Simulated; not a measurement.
# C10ClCo2O9Rh: what the fields show

| atom | x (Å) | y (Å) | z (Å) |
| --- | --- | --- | --- |
| C | 0.1047 | -0.0025 | -1.3403 |
| Cl | 0.2354 | -0.0021 | -3.0320 |
| Co | 0.7354 | -1.2386 | 0.0395 |
| C | 2.4345 | -1.4730 | -0.4805 |
| O | 3.5012 | -1.6721 | -0.8289 |
| C | 0.7782 | -1.4962 | 1.8278 |
| O | 0.8399 | -1.7065 | 2.9479 |
| C | 0.0964 | -2.7539 | -0.6662 |
| O | -0.2595 | -3.7303 | -1.1375 |
| Rh | -1.4663 | 0.0282 | -0.0183 |
| C | -2.5502 | -1.3762 | -0.7374 |
| O | -3.2326 | -2.1775 | -1.1763 |
| C | -1.9623 | 0.0517 | 1.8718 |
| O | -2.3252 | 0.0818 | 2.9525 |
| C | -2.4861 | 1.4699 | -0.7577 |
| O | -3.1247 | 2.2968 | -1.2146 |
| Co | 0.7847 | 1.2026 | 0.0433 |
| C | 2.4791 | 1.3794 | -0.5160 |
| O | 3.5407 | 1.5402 | -0.8979 |
| C | 0.1924 | 2.7558 | -0.6183 |
| O | -0.1323 | 3.7609 | -1.0503 |
| C | 0.8649 | 1.4349 | 1.8339 |
| O | 0.9517 | 1.6269 | 2.9555 |

Geometry: GFN2-xTB; core potentials replace the inner electrons of Rh.

The calculation used isolated molecule in a Gaussian basis; Hartree-Fock.

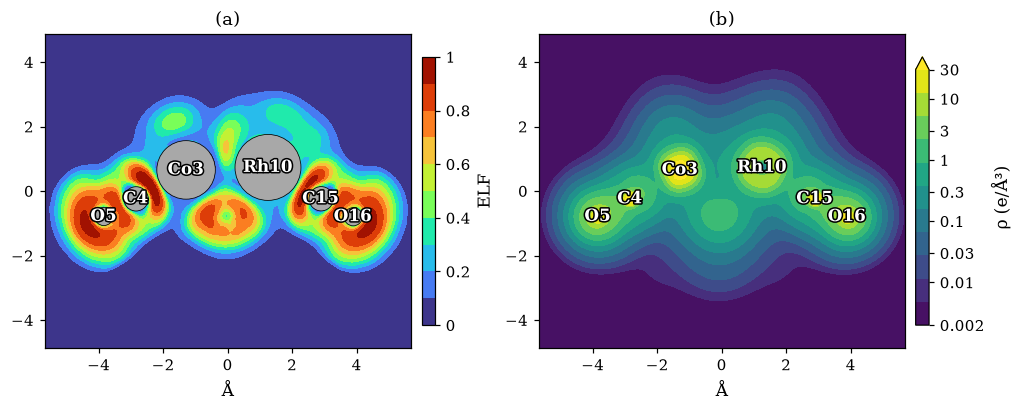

Figure 1. (a) ELF; (b) electron density on the plane of atoms Co3, Rh10 and C15. Grey discs cover the atomic cores in the ELF map.

Interpret the plot.

Answer. Atoms in the plane: Co, C, O and Rh. C–O (1.14 Å): the density is about 4 e/Å³ at the midpoint; the ELF peaks at about 0.90 between the atoms: a multiple bond. C–Co (1.79 Å): the density is about 0.92 e/Å³ at the midpoint; the ELF peaks at about 0.95 in the valence shell of C, 0.6 Å from its nucleus, and is about 0.25 at the midpoint. C–Rh (1.91 Å): the density is about 1 e/Å³ at the midpoint; the ELF peaks at about 0.90 in the valence shell of C, 0.6 Å from its nucleus, and is about 0.20 at the midpoint. Co–Rh (2.54 Å): ρ is about 0.41 e/Å³ halfway; the ELF is about 0.35 at the midpoint. The ELF also peaks beside O5 and O16, away from the bonds: lone-pair regions.

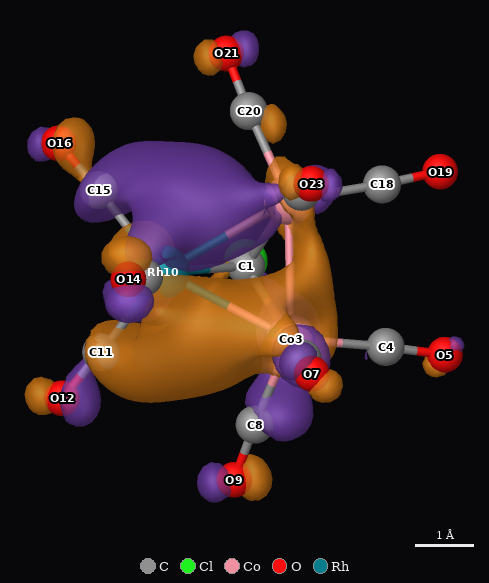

Figure 2. The HOMO−1 at ±0.08 Å⁻³ᐟ² (orange and purple are the two phases), seen at a tilt.

Where does this orbital lie, and at what energy?

Answer. It lies mainly on Rh10 (about 40 %), Co3 (about 10 %) and Co17 (about 10 %). Its energy is −8.40 eV.

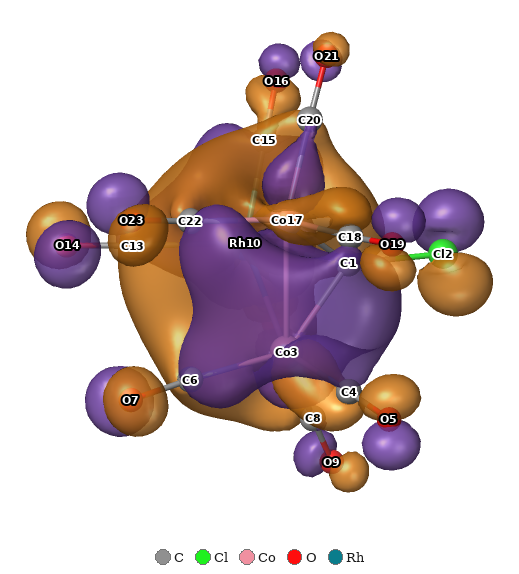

Figure 3. The HOMO at ±0.05 Å⁻³ᐟ² (orange and purple are the two phases), seen at an oblique angle.

Describe this orbital and give its energy.

Answer. It lies mainly on Rh10 (about 20 %), Co3 (about 15 %), Co17 (about 15 %) and C1 (about 5 %). Its energy is −7.57 eV.

A run of the calculation behind this (23 atoms in its input) took 7 min on 8 threads of Arm Neoverse V1. Command: `dft run job.yaml --threads 8 --pin off --max-ram 17400MiB --events-out events.jsonl --progress --plain --runs-dir runs`. The host was shared, so the time is rough. The program was a development build.
